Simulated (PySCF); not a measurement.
## Charges calculation of FeO (part 1 of 2)

- system: FeO (Pm-3m, 2 atoms in the cell)
- method: Kohn-Sham DFT of a periodic cell in Gaussian orbitals, PBEsol, DZVP-MOLOPT-SR/GTH-PBE, spin-polarised (PySCF 2.14.0)

The structure was built on a prototype by a generator; it need not be a known phase. It belongs to a series of runs on one base structure; here: functional = PBEsol.

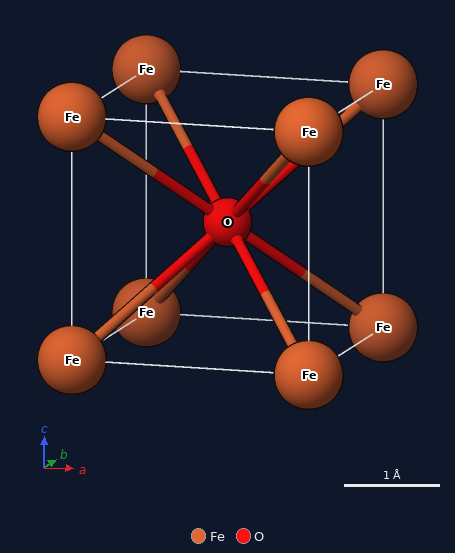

**Figure 1.** The structure (ball-and-stick view of the cell of the calculation, seen slightly off an axis). An atom can appear more than once, as a periodic image. Near neighbours in the periodic cell (some may lie outside the picture): Fe has 8 O at 2.26 Å; O has 8 Fe at 2.26 Å.

## The input
```python
import json
import numpy as np
from pyscf.pbc import gto, scf, dft, df

cell = gto.Cell()
cell.basis = {'Fe': 'DZVP-MOLOPT-SR-GTH-q16', 'O': 'DZVP-MOLOPT-SR-GTH-q6'}
cell.pseudo = {'Fe': 'GTH-PBE-q16', 'O': 'GTH-PBE-q6'}
cell.fromfile('FeO.cif')
cell.ke_cutoff = 311  # hartree
cell.exp_to_discard = 0.02
cell.precision = 1e-08
cell.space_group_symmetry = True
cell.symmorphic = False
cell.max_memory = 5040  # MB
cell.verbose = 4
cell.build()

res = {}
kpts = cell.make_kpts([2, 2, 2], space_group_symmetry=True, time_reversal_symmetry=False)
cell.space_group_symmetry = False  # the mesh holds the operations; no search on the supercells of the integral code
mf = dft.KUKS(cell, kpts, xc='pbesol')
mf = mf.multigrid_numint()
mf = mf.smearing(sigma=0.00183747, method='fermi')  # hartree
mf.conv_tol = 1e-07
mf.max_cycle = 60
mf.damp = 0.85
mf.diis_start_cycle = 12

# start: the atomic guess with the open shell of each site polarised
moments = [3.0, 0.0]
shells = ['d', 'p']
dm = mf.get_init_guess()
dm = dm[0] + dm[1]
pop = np.einsum('kij,kji->i', dm, mf.get_ovlp()).real / len(dm)
p = np.zeros(cell.nao)
for i in range(cell.natm):
    idx = [j for j, l in enumerate(cell.ao_labels(fmt=None)) if l[0] == i and l[2][-1] == shells[i]]
    p[idx] = np.clip(moments[i] / max(pop[idx].sum(), 0.1), -1, 1)
w = (p[:, None] + p) / 2
dm0 = np.array([dm * (1 + w) / 2, dm * (1 - w) / 2])

# first stage: moment held at 4 a cell, wide smearing
sigma, tol, cycles = mf.sigma, mf.conv_tol, mf.max_cycle
mf.nelec = (13 * 8, 9 * 8)
mf.fix_spin, mf.sigma, mf.conv_tol, mf.max_cycle = True, 0.01, 1e-4, 20
mf.kernel(dm0)
dm0 = mf.make_rdm1()
mf.fix_spin, mf.sigma, mf.conv_tol, mf.max_cycle = False, sigma, tol, cycles

mf.kernel(dm0)
res.update(converged=bool(mf.converged), e_tot=mf.e_tot, nelec=cell.nelectron, nao=cell.nao, mesh=list(map(int, cell.mesh)), a=cell.lattice_vectors().tolist(), coords=cell.atom_coords().tolist(),
           mo_energy=[[x.tolist() for x in s] for s in mf.mo_energy], mo_occ=[[x.tolist() for x in s] for s in mf.mo_occ])
res.update(e_free=mf.e_free, e_zero=mf.e_zero)
res.update(kpts=kpts.kpts_scaled_ibz.tolist(), weights=kpts.weights_ibz.tolist())
res['parts'] = {k: float(np.real(v)) for k, v in mf.scf_summary.items() if np.isscalar(v)}
json.dump(res, open('results.json', 'w'))
if not mf.converged:
    raise SystemExit('SCF not converged')

print('levels (eV)')
for i, kp in enumerate(res['kpts'][:40]):
    for s in (0, 1):
        print('k %7.4f %7.4f %7.4f %s ' % (*kp, 'ud'[s]), ' '.join('%.3f' % (x * 27.211386) for x in res['mo_energy'][s][i][:19]))

mf = mf.to_khf()  # unfold to the whole mesh
kpts = mf.kpts
# Mulliken populations
dm, s = np.asarray(mf.make_rdm1()), np.asarray(mf.get_ovlp())
sites = cell.aoslice_by_atom()[:, 2:]
pop = np.einsum('skij,kji->si', dm, s).real / len(kpts)
res['moments'] = [(pop[0] - pop[1])[a0:a1].sum() for a0, a1 in sites]
tot = pop[0] + pop[1]
res['mulliken'] = [cell.atom_charge(i) - tot[a0:a1].sum() for i, (a0, a1) in enumerate(sites)]
print('Mulliken charges', np.round(res['mulliken'], 5))
print('Mulliken moments', np.round(res['moments'], 5))
res['meta_lowdin'] = mf.mulliken_meta()[1].tolist()
res['done'] = True
json.dump(res, open('results.json', 'w'))
```

## File FeO.cif
```
data_FeO
_cell_length_a 2.61246963
_cell_length_b 2.61246963
_cell_length_c 2.61246963
_cell_angle_alpha 90.00000000
_cell_angle_beta 90.00000000
_cell_angle_gamma 90.00000000
_space_group_name_H-M_alt 'P1'
_space_group_name_Hall 'P 1'
_space_group_IT_number 1
loop_
_space_group_symop_operation_xyz
'x,y,z'
loop_
_atom_site_label
_atom_site_type_symbol
_atom_site_symmetry_multiplicity
_atom_site_Wyckoff_symbol
_atom_site_fract_x
_atom_site_fract_y
_atom_site_fract_z
_atom_site_occupancy
Fe1 Fe 1 a 0.0000000000 0.0000000000 0.0000000000 1
O1 O 1 a 0.5000000000 0.5000000000 0.5000000000 1
```

Command:
```bash
OMP_NUM_THREADS=4 python -u run.py > log
```

## Log
```
Discarded 0 diffused primitive functions, 0 contracted functions
time reversal: False
k-points in IBZ                         weights
  0:  0.000000,  0.000000,  0.000000    1/8
  1:  0.500000,  0.000000,  0.000000    3/8
  2:  0.500000,  0.500000,  0.000000    3/8
  3:  0.500000,  0.500000,  0.500000    1/8

******** <class 'pyscf.pbc.scf.smearing.SmearingKsymAdaptedKUKS'> ********
method = SmearingKsymAdaptedKUKS
initial guess = minao
damping factor = 0.85
level_shift factor = 0
DIIS = <class 'pyscf.scf.diis.CDIIS'>
diis_start_cycle = 12
diis_space = 8
diis_damp = 0
SCF conv_tol = 0.0001
SCF conv_tol_grad = None
SCF max_cycles = 20
direct_scf = True
direct_scf_tol = 1e-13

******** PBC SCF flags ********
N kpts (BZ) = 8
N kpts (IBZ) = 4
Exchange divergence treatment (exxdiv) = ewald
    madelung (= occupied orbital energy shift) = 0.2873589705121098
    Total energy shift due to Ewald probe charge = -1/2 * Nelec*madelung = -3.16094867563
DF object = <pyscf.pbc.df.fft.FFTDF object>
number of electrons per unit cell  alpha = 104 beta = 72
XC functionals = pbesol
small_rho_cutoff = 0
Uniform grid, mesh = [41 41 41]
Set gradient conv threshold to 0.01
nelec by numeric integration = [12.50451185  9.50280975]
init E= -138.797405539909
    sigma = 0.01  Optimized mu_alpha = 0.990557274351  entropy = 1.48235199937
    sigma = 0.01  Optimized mu_beta  = 0.838954493615  entropy = 1.48235199937
nelec by numeric integration = [13.  9.]
    Total E(T) = -134.844625946579  Free energy = -134.859449466572  E0 = -134.852037706575
cycle= 1 E= -134.844625946579  delta_E= 3.95  |g|= 11.7  |ddm|= 6.78
    sigma = 0.01  Optimized mu_alpha = 0.782420409304  entropy = 0.787933946922
    sigma = 0.01  Optimized mu_beta  = 0.696581372512  entropy = 0.787933946922
nelec by numeric integration = [13.  9.]
    Total E(T) = -138.636593880167  Free energy = -138.644473219636  E0 = -138.640533549901
cycle= 2 E= -138.636593880167  delta_E= -3.79  |g|=  4.5  |ddm|= 4.81
    sigma = 0.01  Optimized mu_alpha = 0.684898586606  entropy = 0.641382986907
    sigma = 0.01  Optimized mu_beta  = 0.631488235739  entropy = 0.641382986907
nelec by numeric integration = [13.  9.]
    Total E(T) = -139.199312837962  Free energy = -139.205726667831  E0 = -139.202519752897
cycle= 3 E= -139.199312837962  delta_E= -0.563  |g|= 1.88  |ddm|= 2.41
    sigma = 0.01  Optimized mu_alpha = 0.65277607006  entropy = 0.676356388063
    sigma = 0.01  Optimized mu_beta  = 0.594171717179  entropy = 0.676356388063
nelec by numeric integration = [13.  9.]
    Total E(T) = -139.302749155153  Free energy = -139.309512719034  E0 = -139.306130937094
cycle= 4 E= -139.302749155153  delta_E= -0.103  |g|= 0.782  |ddm|= 0.527
    sigma = 0.01  Optimized mu_alpha = 0.638547640156  entropy = 0.802015792662
    sigma = 0.01  Optimized mu_beta  = 0.581101581026  entropy = 0.802015792662
nelec by numeric integration = [13.  9.]
    Total E(T) = -139.322687815939  Free energy = -139.330707973866  E0 = -139.326697894902
cycle= 5 E= -139.322687815939  delta_E= -0.0199  |g|= 0.303  |ddm|= 0.297
    sigma = 0.01  Optimized mu_alpha = 0.630256429472  entropy = 0.841998902904
    sigma = 0.01  Optimized mu_beta  = 0.576035484662  entropy = 0.841998902904
nelec by numeric integration = [13.  9.]
    Total E(T) = -139.325932426691  Free energy = -139.33435241572  E0 = -139.330142421206
cycle= 6 E= -139.325932426691  delta_E= -0.00324  |g|= 0.179  |ddm|= 0.179
    sigma = 0.01  Optimized mu_alpha = 0.624687331475  entropy = 0.835914179057
    sigma = 0.01  Optimized mu_beta  = 0.57336943629  entropy = 0.835914179057
nelec by numeric integration = [13.  9.]
    Total E(T) = -139.327353405052  Free energy = -139.335712546843  E0 = -139.331532975948
cycle= 7 E= -139.327353405052  delta_E= -0.00142  |g|= 0.126  |ddm|= 0.138
    sigma = 0.01  Optimized mu_alpha = 0.620825051936  entropy = 0.823483613155
    sigma = 0.01  Optimized mu_beta  = 0.571894993188  entropy = 0.823483613155
nelec by numeric integration = [13.  9.]
    Total E(T) = -139.328177120101  Free energy = -139.336411956233  E0 = -139.332294538167
cycle= 8 E= -139.328177120101  delta_E= -0.000824  |g|= 0.0938  |ddm|= 0.111
    sigma = 0.01  Optimized mu_alpha = 0.618093910851  entropy = 0.811342706707
    sigma = 0.01  Optimized mu_beta  = 0.571142054551  entropy = 0.811342706707
nelec by numeric integration = [13.  9.]
    Total E(T) = -139.328689431937  Free energy = -139.336802859004  E0 = -139.332746145471
cycle= 9 E= -139.328689431937  delta_E= -0.000512  |g|= 0.0739  |ddm|= 0.0883
    sigma = 0.01  Optimized mu_alpha = 0.616122630392  entropy = 0.800520600272
    sigma = 0.01  Optimized mu_beta  = 0.570835592864  entropy = 0.800520600272
nelec by numeric integration = [13.  9.]
    Total E(T) = -139.329035442538  Free energy = -139.337040648541  E0 = -139.333038045539
cycle= 10 E= -139.329035442538  delta_E= -0.000346  |g|= 0.0612  |ddm|= 0.07
    sigma = 0.01  Optimized mu_alpha = 0.614669493975  entropy = 0.791143198422
    sigma = 0.01  Optimized mu_beta  = 0.570799352668  entropy = 0.791143198422
nelec by numeric integration = [13.  9.]
    Total E(T) = -139.329285773174  Free energy = -139.337197205159  E0 = -139.333241489167
cycle= 11 E= -139.329285773174  delta_E= -0.00025  |g|= 0.0523  |ddm|= 0.056
    sigma = 0.01  Optimized mu_alpha = 0.607595621581  entropy = 0.734573600637
    sigma = 0.01  Optimized mu_beta  = 0.571633344642  entropy = 0.734573600637
nelec by numeric integration = [13.  9.]
    Total E(T) = -139.330240897772  Free energy = -139.337586633779  E0 = -139.333913765775
cycle= 12 E= -139.330240897772  delta_E= -0.000955  |g|= 0.0319  |ddm|= 0.306
    sigma = 0.01  Optimized mu_alpha = 0.61114315917  entropy = 0.744979511175
    sigma = 0.01  Optimized mu_beta  = 0.576182977222  entropy = 0.744979511175
nelec by numeric integration = [13.  9.]
    Total E(T) = -139.3301200224  Free energy = -139.337569817512  E0 = -139.333844919956
cycle= 13 E= -139.3301200224  delta_E= 0.000121  |g|= 0.0381  |ddm|= 0.0802
    sigma = 0.01  Optimized mu_alpha = 0.608847378532  entropy = 0.726855733419
    sigma = 0.01  Optimized mu_beta  = 0.574014749893  entropy = 0.726855733419
nelec by numeric integration = [13.  9.]
    Total E(T) = -139.330381132662  Free energy = -139.337649689996  E0 = -139.334015411329
cycle= 14 E= -139.330381132662  delta_E= -0.000261  |g|= 0.0129  |ddm|= 0.0798
    sigma = 0.01  Optimized mu_alpha = 0.608916164624  entropy = 0.738184592809
    sigma = 0.01  Optimized mu_beta  = 0.574039074848  entropy = 0.738184592809
nelec by numeric integration = [13.  9.]
    Total E(T) = -139.330266802029  Free energy = -139.337648647958  E0 = -139.333957724993
cycle= 15 E= -139.330266802029  delta_E= 0.000114  |g|= 0.0154  |ddm|= 0.0139
    sigma = 0.01  Optimized mu_alpha = 0.608910708532  entropy = 0.732793851161
    sigma = 0.01  Optimized mu_beta  = 0.574252161782  entropy = 0.732793851161
nelec by numeric integration = [13.  9.]
    Total E(T) = -139.330329043474  Free energy = -139.337656981986  E0 = -139.33399301273
cycle= 16 E= -139.330329043474  delta_E= -6.22e-05  |g|= 0.00225  |ddm|= 0.00813
    sigma = 0.01  Optimized mu_alpha = 0.608877919264  entropy = 0.727752384463
    sigma = 0.01  Optimized mu_beta  = 0.574277011767  entropy = 0.727752384463
nelec by numeric integration = [13.  9.]
    Total E(T) = -139.330375659091  Free energy = -139.337653182935  E0 = -139.334014421013
Extra cycle  E= -139.330375659091  delta_E= -4.66e-05  |g|= 0.0104  |ddm|= 0.00588
converged SCF energy = -139.330375659091

******** <class 'pyscf.pbc.scf.smearing.SmearingKsymAdaptedKUKS'> ********
method = SmearingKsymAdaptedKUKS
initial guess = minao
damping factor = 0.85
level_shift factor = 0
DIIS = <class 'pyscf.scf.diis.CDIIS'>
diis_start_cycle = 12
diis_space = 8
diis_damp = 0
SCF conv_tol = 1e-07
SCF conv_tol_grad = None
SCF max_cycles = 60
direct_scf = True
direct_scf_tol = 1e-13
```

Run time: the PySCF run behind this (2 atoms in its input) took 2.8 min of wall time on 4 threads of Arm Neoverse V1. The host was shared with other jobs.
